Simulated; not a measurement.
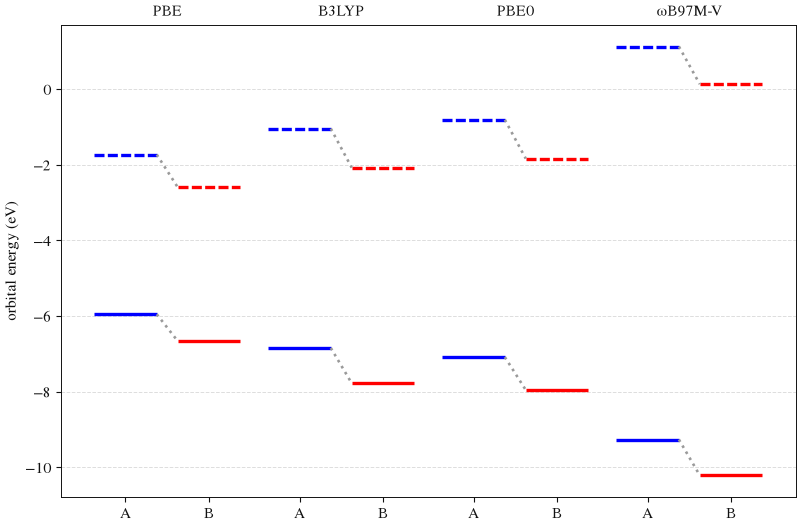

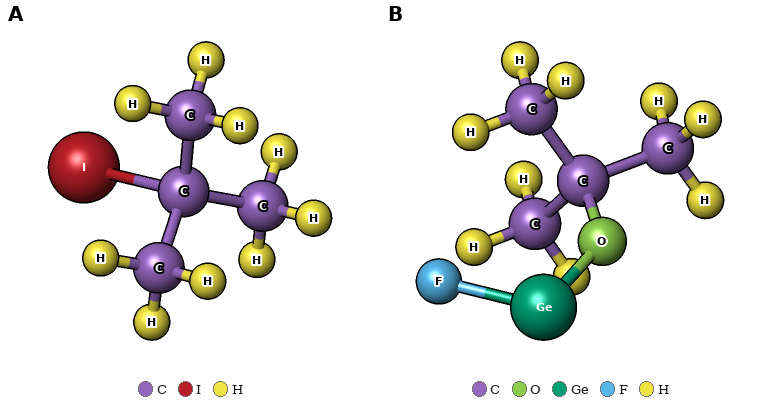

One change: A, C₄H₉I (SMILES CC(C)(C)I), becomes B, C₄H₉FGeO (SMILES CC(C)(C)[O][Ge][F]). I on C is replaced by GeOF (bound through O). HOMO (solid) and LUMO (dashed) computed in def2-TZVPP at PBE0-D4/def2-TZVP geometries, both minima by their frequencies, gas phase. Empty levels above zero depend strongly on the basis.

**What does the change do to HOMO and LUMO?**

PBE: the HOMO falls by 0.71 eV, the LUMO falls by 0.86 eV, and the separation goes from 4.22 to 4.07 eV. B3LYP: the HOMO falls by 0.93 eV, the LUMO falls by 1.03 eV, and the separation goes from 5.80 to 5.70 eV. PBE0: the HOMO falls by 0.87 eV, the LUMO falls by 1.03 eV, and the separation goes from 6.27 to 6.12 eV. ωB97M-V: the HOMO falls by 0.95 eV, the LUMO falls by 1.00 eV, and the separation goes from 10.39 to 10.34 eV.

**Do the functionals agree on the effect?**

They agree on the direction for both levels; the HOMO shift lies between −0.95 and −0.71 eV and the LUMO shift between −1.03 and −0.86 eV, while the separations themselves differ by up to 6.3 eV between functionals.

Caveats: core potentials past krypton; spin-orbit coupling is left out, and with I it can shift these values; one conformer of each flexible molecule.
